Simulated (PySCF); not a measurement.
**Geometry relaxation of CH3P**

System: CH3P (phosphethene).
Method: PBE0-D3(BJ)/def2-SVP geometry optimisation, gas phase (PySCF 2.14.0).

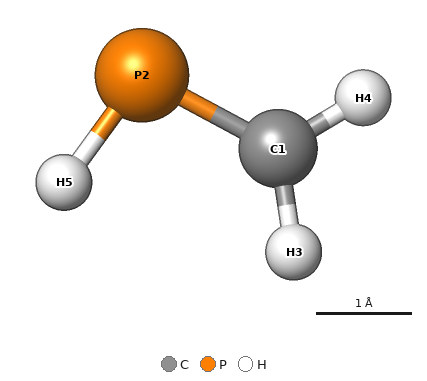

Figure 1. The structure as given in the input (ball-and-stick view, seen on its broad side; atoms are numbered from 1 in the order of the input).

## Key numbers

```tsv
quantity	value
outcome	converged
total energy	−380.901303 hartree
dipole moment	1.01 D
point group	Cs
hardware	1 CPU thread, shared host
wall time	2.1 s
peak memory	0.26 GiB
```

## The input
```
{"job": {"xc": "PBE0", "basis": "def2-SVP", "d3": "d3bj", "grid": 1, "shake": 0.01, "kind": "geom"}, "charge": 0, "multiplicity": 1}
C     -0.522690    -0.007170    -0.205260
P      0.885150    -0.779510     0.070600
H     -0.642180     0.995500    -0.658390
H     -1.441900    -0.452090     0.052240
H      1.755190     0.209300    -0.435530
```

The first line tells a small driver script what to run in PySCF; the rest is the geometry in Å.

Command:
```bash
OMP_NUM_THREADS=1 python <driver script> task.json out
```

## What the program printed
```
step   0  E = -380.89853311  max force = 0.037045
step   1  E = -380.90123762  max force = 0.004880
step   2  E = -380.90129990  max force = 0.000933
step   3  E = -380.90130247  max force = 0.000446
step   4  E = -380.90130319  max force = 0.000036
optimisation converged
```

## Trajectory as extended XYZ (Å, eV, eV/Å), 5 frames, from step=0 to step=4
```
5
Properties=species:S:1:pos:R:3:forces:R:3 step=0 energy=-10364.77702
C    -0.5227   -0.0072   -0.2053   -0.0441   1.9049  -0.8635
P     0.8851   -0.7795    0.0706    0.9625  -1.0918   0.4409
H    -0.6422    0.9955   -0.6584    0.1667  -0.3272   0.1352
H    -1.4419   -0.4521    0.0522   -1.4331  -0.8562   0.4754
H     1.7552    0.2093   -0.4355    0.3480   0.3702  -0.1880
5
Properties=species:S:1:pos:R:3:forces:R:3 step=1 energy=-10364.85061
C    -0.3834    0.0570   -0.2333   -0.2509  -0.2130   0.1046
P     1.0379   -0.7568    0.0622    0.1269   0.0374  -0.0223
H    -0.4607    1.0418   -0.6951   -0.0299   0.1405  -0.0578
H    -1.3409   -0.4158    0.0458    0.2251   0.1157  -0.0647
H     1.9403    0.2392   -0.4607   -0.0712  -0.0806   0.0402
5
Properties=species:S:1:pos:R:3:forces:R:3 step=2 energy=-10364.85231
C    -0.3829    0.0575   -0.2346   -0.0480  -0.0065   0.0101
P     1.0391   -0.7578    0.0627    0.0123   0.0164  -0.0117
H    -0.4694    1.0472   -0.6957    0.0198  -0.0138   0.0049
H    -1.3326   -0.4146    0.0455    0.0168   0.0108  -0.0066
H     1.9392    0.2330   -0.4589   -0.0010  -0.0070   0.0033
5
Properties=species:S:1:pos:R:3:forces:R:3 step=3 energy=-10364.85238
C    -0.3848    0.0559   -0.2332    0.0200   0.0229  -0.0118
P     1.0392   -0.7571    0.0613   -0.0034  -0.0173   0.0075
H    -0.4640    1.0458   -0.6949   -0.0097  -0.0089   0.0066
H    -1.3349   -0.4135    0.0457   -0.0058  -0.0026   0.0015
H     1.9378    0.2343   -0.4600   -0.0011   0.0058  -0.0037
5
Properties=species:S:1:pos:R:3:forces:R:3 step=4 energy=-10364.85240
C    -0.3840    0.0567   -0.2334    0.0003  -0.0007   0.0000
P     1.0390   -0.7580    0.0614    0.0003  -0.0011  -0.0008
H    -0.4652    1.0463   -0.6946   -0.0001   0.0019   0.0008
H    -1.3342   -0.4131    0.0457   -0.0013   0.0004   0.0004
H     1.9378    0.2334   -0.4601    0.0007  -0.0005  -0.0004
```

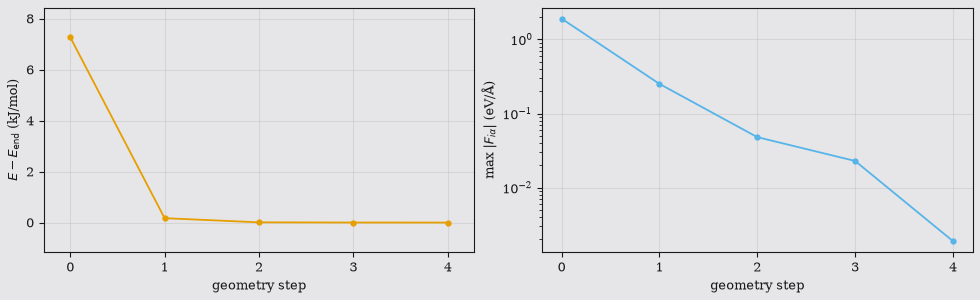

Figure 2. Progress of the relaxation, step by step (steps are counted from 0).

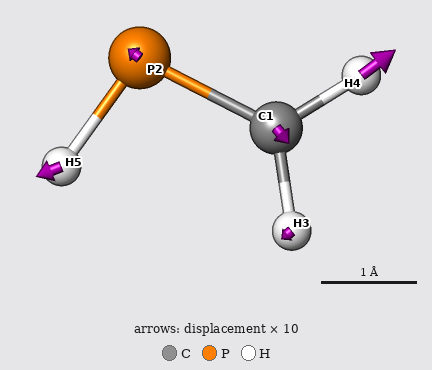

Figure 3. The starting structure with the displacements as pink arrows, magnified 10 times (ball-and-stick view, seen on its broad side). The two geometries are laid on each other by the best rigid fit. Over 4 geometry steps the energy falls by 7.27 kJ/mol. The largest force component goes from 1.9 to 0.0019 eV/Å. The atom that moves furthest after the best rigid fit is H4 (0.046 Å). Largest moves by element: H 0.046 Å, C 0.023 Å, P 0.016 Å. Distances before and after: C1–H4 1.053 → 1.096 Å, C1–P2 1.629 → 1.666 Å, P2–H5 1.411 → 1.436 Å, C1–H3 1.107 → 1.095 Å. Among the angles that change: H3–C1–H4 112.9° → 115.5°. (Atoms are counted from 1 in the order of the input.)

Hardware: one thread of Intel Xeon 6975P-C. The machine was shared with other jobs.
